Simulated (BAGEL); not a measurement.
**B3LYP/6-31G(d) (density fitting with cc-pvqz-jkfit, spherical functions) run of C3H11AlO (SMILES C[Al-](C)(C)[OH2+])**

Aim: the energy change on altering one bond length of C3H11AlO at B3LYP/6-31G* (density fitting with cc-pvqz-jkfit, spherical functions), from 2 runs. 

The calculation is run with BAGEL 1.2.2.

3 further runs of the same task are left out: 1 that didn't finish, 2 set aside as unsound or not needed.

### 1 Starting point

The species is C3H11AlO (16 atoms), meant as a singlet with charge 0. As SMILES, `C[Al-](C)(C)[OH2+]`. The shape is that of a PBE0-D4/def2-TZVP optimisation. This is one conformer, not always the lowest.

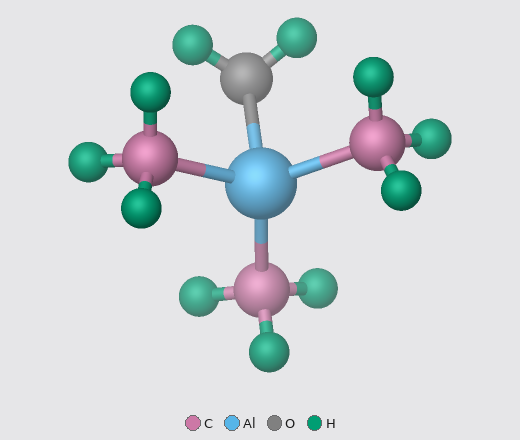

Viewed from a chosen angle; carbon pink, aluminium blue, oxygen grey, hydrogen teal.

### 2 A single-point energy at B3LYP/6-31G(d) (density fitting with cc-pvqz-jkfit, spherical functions)

dft.json reads:

```json
{ "bagel": [

{
  "title": "molecule",
  "basis": "6-31gs.json",
  "df_basis": "cc-pvqz-jkfit",
  "angstrom": "true",
  "geometry": [
    { "atom": "C", "xyz": [      -0.637980,       0.723110,      -1.712710 ] },
    { "atom": "Al", "xyz": [       0.085580,      -0.140530,      -0.085580 ] },
    { "atom": "C", "xyz": [       1.698930,       0.654370,       0.740480 ] },
    { "atom": "C", "xyz": [      -0.210750,      -2.071140,       0.142530 ] },
    { "atom": "O", "xyz": [      -1.268240,       0.678630,       1.227590 ] },
    { "atom": "H", "xyz": [      -0.585750,       1.818080,      -1.686750 ] },
    { "atom": "H", "xyz": [      -0.069050,       0.414640,      -2.597260 ] },
    { "atom": "H", "xyz": [      -1.679210,       0.445600,      -1.917720 ] },
    { "atom": "H", "xyz": [       1.843550,       0.343900,       1.782560 ] },
    { "atom": "H", "xyz": [       1.707300,       1.750610,       0.717030 ] },
    { "atom": "H", "xyz": [       2.601530,       0.334090,       0.207600 ] },
    { "atom": "H", "xyz": [      -0.016600,      -2.405220,       1.167190 ] },
    { "atom": "H", "xyz": [       0.454110,      -2.651670,      -0.507280 ] },
    { "atom": "H", "xyz": [      -1.233710,      -2.369370,      -0.110180 ] },
    { "atom": "H", "xyz": [      -0.808840,       1.221910,       1.877580 ] },
    { "atom": "H", "xyz": [      -1.880870,       1.252980,       0.754900 ] }
  ]
},

{ "title": "ks", "xc_func": "b3lyp" },

{ "title": "print", "file": "orbitals.molden", "orbitals": "true" }

]}
```

The basis set 6-31G* is read from a file made from the Basis Set Exchange's data (not shown).

Run with:

```bash
$ BAGEL_NUM_THREADS=1 BAGEL dft.json > dft.out
```

What it wrote:

```text
* using 1 threads per process

  ===============================================================
  ===============================================================

  *** Geometry ***

  { "atom" : "C", "xyz" : [     -1.205607,      1.366480,     -3.236553 ] },
  { "atom" : "Al", "xyz" : [      0.161723,     -0.265563,     -0.161723 ] },
  { "atom" : "C", "xyz" : [      3.210512,      1.236580,      1.399304 ] },
  { "atom" : "C", "xyz" : [     -0.398260,     -3.913887,      0.269343 ] },
  { "atom" : "O", "xyz" : [     -2.396626,      1.282425,      2.319809 ] },
  { "atom" : "H", "xyz" : [     -1.106907,      3.435673,     -3.187496 ] },
  { "atom" : "H", "xyz" : [     -0.130486,      0.783556,     -4.908110 ] },
  { "atom" : "H", "xyz" : [     -3.173247,      0.842062,     -3.623966 ] },
  { "atom" : "H", "xyz" : [      3.483805,      0.649877,      3.368550 ] },
  { "atom" : "H", "xyz" : [      3.226329,      3.308173,      1.354990 ] },
  { "atom" : "H", "xyz" : [      4.916179,      0.631339,      0.392307 ] },
  { "atom" : "H", "xyz" : [     -0.031369,     -4.545207,      2.205669 ] },
  { "atom" : "H", "xyz" : [      0.858144,     -5.010930,     -0.958620 ] },
  { "atom" : "H", "xyz" : [     -2.331374,     -4.477460,     -0.208210 ] },
  { "atom" : "H", "xyz" : [     -1.528486,      2.309075,      3.548112 ] },
  { "atom" : "H", "xyz" : [     -3.554329,      2.367789,      1.426554 ] },

  Number of auxiliary basis functions:     1133

  Since a DF basis is specified, we compute 2- and 3-index integrals:
    o Being stored without compression. Storage requirement is 0.084 GB

  Number of basis functions:       96
  Number of electrons      :       50

    * METHOD: MOLECULE                             1.45

  *** Kohn-Sham DFT ***

    * Removing 32285 points whose weight is below 1.00e-10
    * Grid points: 206211

  === Nuclear Repulsion ===
   235.9991772025

       - DIIS with orbital gradients will be used.

  === KS iteration (b3lyp / 6-31gs.json) ===
      0       -385.68655841          0.11292394           0.94
      1       -319.41090499          0.12712386           0.87
      2       -345.81884520          0.17100760           0.89
      3       -403.74051486          0.15511404           0.86
      4       -422.20041702          0.10993155           0.93
      5       -427.06846068          0.11404833           0.86
      6       -432.48827854          0.08739832           0.89
      7       -408.62545134          0.09034775           0.87
      8       -421.11915529          0.11186703           0.88
      9       -432.35892418          0.05672084           0.89
     10       -437.91636037          0.03205846           0.88
     11       -438.27144267          0.02180762           0.89
     12       -437.40341970          0.03237926           0.89
     13       -438.51384149          0.01334553           0.87
     14       -438.62021492          0.00188094           0.88
     15       -438.62229108          0.00056256           0.93
     16       -438.62248047          0.00007542           0.87
     17       -438.62248331          0.00002849           0.87
     18       -438.62248387          0.00000679           0.87
     19       -438.62248390          0.00000130           0.90
     20       -438.62248390          0.00000068           0.89
     21       -438.62248390          0.00000016           0.87
     22       -438.62248390          0.00000003           0.87
     23       -438.62248390          0.00000001           0.88
     24       -438.62248390          0.00000000           0.86
    * SCF iteration converged.

    * Permanent dipole moment:
           (    0.828921,    -1.126606,    -0.821183) a.u.

    * METHOD: KS                                  23.51

    * METHOD: PRINT                                0.01

  ===============================================================
```

Run time: 26 s. Hardware: 1 thread of Intel Xeon 6975P-C (Granite Rapids), shared host; peak memory 0.92 GiB.

### 3 The distorted shape at the same level

job.json reads:

```json
{ "bagel" : [

{
  "title" : "molecule",
  "basis" : "6-31gs.json",
  "df_basis" : "cc-pvqz-jkfit",
  "angstrom" : true,
  "geometry" : [
    { "atom" : "C", "xyz" : [      -0.434918,       0.600243,      -1.909675 ] },
    { "atom" : "Al", "xyz" : [       0.288642,      -0.263397,      -0.282545 ] },
    { "atom" : "C", "xyz" : [       1.901992,       0.531503,       0.543515 ] },
    { "atom" : "C", "xyz" : [      -0.007688,      -2.194007,      -0.054435 ] },
    { "atom" : "O", "xyz" : [      -1.268240,       0.678630,       1.227590 ] },
    { "atom" : "H", "xyz" : [      -0.382688,       1.695213,      -1.883715 ] },
    { "atom" : "H", "xyz" : [       0.134012,       0.291773,      -2.794225 ] },
    { "atom" : "H", "xyz" : [      -1.476148,       0.322733,      -2.114685 ] },
    { "atom" : "H", "xyz" : [       2.046612,       0.221033,       1.585595 ] },
    { "atom" : "H", "xyz" : [       1.910362,       1.627743,       0.520065 ] },
    { "atom" : "H", "xyz" : [       2.804592,       0.211223,       0.010635 ] },
    { "atom" : "H", "xyz" : [       0.186462,      -2.528087,       0.970225 ] },
    { "atom" : "H", "xyz" : [       0.657172,      -2.774537,      -0.704245 ] },
    { "atom" : "H", "xyz" : [      -1.030648,      -2.492237,      -0.307145 ] },
    { "atom" : "H", "xyz" : [      -0.808840,       1.221910,       1.877580 ] },
    { "atom" : "H", "xyz" : [      -1.880870,       1.252980,       0.754900 ] }
  ]
},

{ "title" : "ks", "xc_func" : "b3lyp" },

{ "title" : "print", "file" : "orbitals.molden", "orbitals" : true }

]}
```

The basis set 6-31G* is read from a file made from the Basis Set Exchange's data (not shown).

Run with:

```bash
$ BAGEL_NUM_THREADS=1 BAGEL job.json > job.out
```

What it wrote:

```text
* using 1 threads per process

  ===============================================================
  ===============================================================

  *** Geometry ***

  { "atom" : "C", "xyz" : [     -0.821876,      1.134295,     -3.608763 ] },
  { "atom" : "Al", "xyz" : [      0.545454,     -0.497748,     -0.533933 ] },
  { "atom" : "C", "xyz" : [      3.594244,      1.004395,      1.027094 ] },
  { "atom" : "C", "xyz" : [     -0.014528,     -4.146072,     -0.102867 ] },
  { "atom" : "O", "xyz" : [     -2.396626,      1.282425,      2.319809 ] },
  { "atom" : "H", "xyz" : [     -0.723176,      3.203488,     -3.559705 ] },
  { "atom" : "H", "xyz" : [      0.253246,      0.551371,     -5.280320 ] },
  { "atom" : "H", "xyz" : [     -2.789515,      0.609877,     -3.996175 ] },
  { "atom" : "H", "xyz" : [      3.867536,      0.417692,      2.996340 ] },
  { "atom" : "H", "xyz" : [      3.610061,      3.075988,      0.982780 ] },
  { "atom" : "H", "xyz" : [      5.299911,      0.399154,      0.020097 ] },
  { "atom" : "H", "xyz" : [      0.352362,     -4.777392,      1.833460 ] },
  { "atom" : "H", "xyz" : [      1.241875,     -5.243115,     -1.330830 ] },
  { "atom" : "H", "xyz" : [     -1.947642,     -4.709645,     -0.580420 ] },
  { "atom" : "H", "xyz" : [     -1.528486,      2.309075,      3.548112 ] },
  { "atom" : "H", "xyz" : [     -3.554329,      2.367789,      1.426554 ] },

  Number of auxiliary basis functions:     1133

  Since a DF basis is specified, we compute 2- and 3-index integrals:
    o Being stored without compression. Storage requirement is 0.084 GB

  Number of basis functions:       96
  Number of electrons      :       50

    * METHOD: MOLECULE                             1.37

  *** Kohn-Sham DFT ***

    * Removing 31756 points whose weight is below 1.00e-10
    * Grid points: 206740

  === Nuclear Repulsion ===
   228.9189770151

       - DIIS with orbital gradients will be used.

  === KS iteration (b3lyp / 6-31gs.json) ===
      0       -387.62765646          0.11667987           0.88
      1       -321.51029211          0.12521830           0.86
      2       -348.55485117          0.15717112           0.87
      3       -406.86500883          0.15490407           0.86
      4       -421.77660246          0.10324968           0.86
      5       -427.67376764          0.10222992           0.87
      6       -435.72029034          0.05817192           0.86
      7       -420.05389657          0.09414970           0.88
      8       -432.40376950          0.05672587           0.86
      9       -438.53941337          0.01030821           0.86
     10       -438.56216241          0.00904634           0.87
     11       -438.61744980          0.00128742           0.88
     12       -438.61807100          0.00096603           0.89
     13       -438.61868310          0.00021495           0.86
     14       -438.61871379          0.00007466           0.88
     15       -438.61871700          0.00002918           0.87
     16       -438.61871755          0.00000782           0.87
     17       -438.61871760          0.00000139           0.87
     18       -438.61871760          0.00000050           0.88
     19       -438.61871760          0.00000022           0.90
     20       -438.61871760          0.00000003           0.86
     21       -438.61871760          0.00000001           0.86
     22       -438.61871760          0.00000000           0.87
    * SCF iteration converged.

    * Permanent dipole moment:
           (    0.744818,    -1.071201,    -0.739507) a.u.

    * METHOD: KS                                  21.37

    * METHOD: PRINT                                0.01

  ===============================================================
```

It took 23 s on 1 thread of Intel Xeon 6975P-C (Granite Rapids), shared host; peak memory 0.92 GiB.

### 4 What came out

At B3LYP/6-31G* (density fitting with cc-pvqz-jkfit, spherical functions):

```
                                                          quantity          value
                                         first shape: total energy  -438.62248 Eh
                                        first shape: dipole moment         4.12 D
                                          first shape: HOMO energy       -6.33 eV
                                          first shape: LUMO energy        0.05 eV
                                        first shape: HOMO–LUMO gap        6.39 eV
                                     distorted shape: total energy  -438.61872 Eh
                                    distorted shape: dipole moment         3.81 D
                                      distorted shape: HOMO energy       -6.45 eV
                                      distorted shape: LUMO energy        0.11 eV
                                    distorted shape: HOMO–LUMO gap        6.56 eV
energy change with the Al2–O5 bond stretched from 2.056 to 2.365 Å       0.102 eV
```

What this shows: With the Al2–O5 bond stretched from 2.056 to 2.365 Å the energy rises by 0.10 eV (2.4 kcal/mol). The first shape isn't relaxed at this level, so the change isn't measured from a minimum.
